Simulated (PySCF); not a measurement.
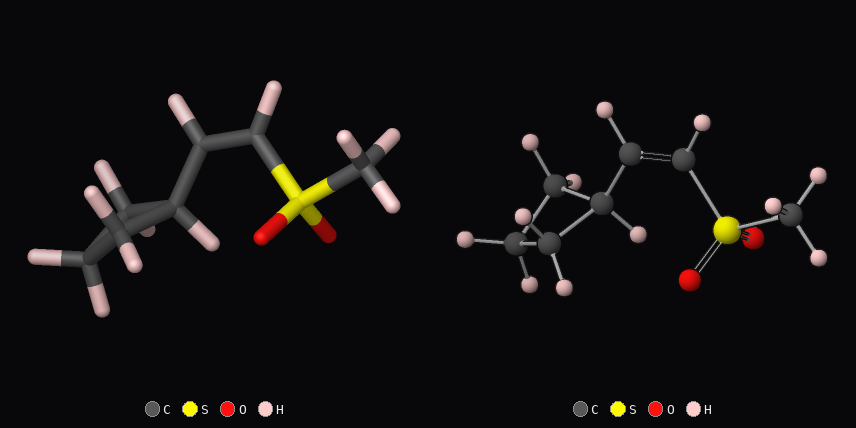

The same structure drawn twice, from different directions.

The computed structure is the end point of a PBE0-D3(BJ)/def2-SVP optimisation. No frequency run is at hand to confirm it as a minimum.

Question: Count the atoms of each element.

Answer: C7H12O2S, 22 atoms: 7 carbon, 12 hydrogen, 2 oxygen and 1 sulfur.

Question: Give a SMILES string for it.

Answer: CS(=O)(=O)/C=C\C1CCC1

Question: Which point group does it belong to?

Answer: C1.

Question: Count the bonded pairs by element.

Answer: 12 C–H, 6 C–C, 2 C–S, 2 O–S.

Cost: the PBE0-D3(BJ)/def2-SVP geometry optimisation behind this (22 atoms in its input) took 7.5 min of wall time on one thread (processor not recorded).
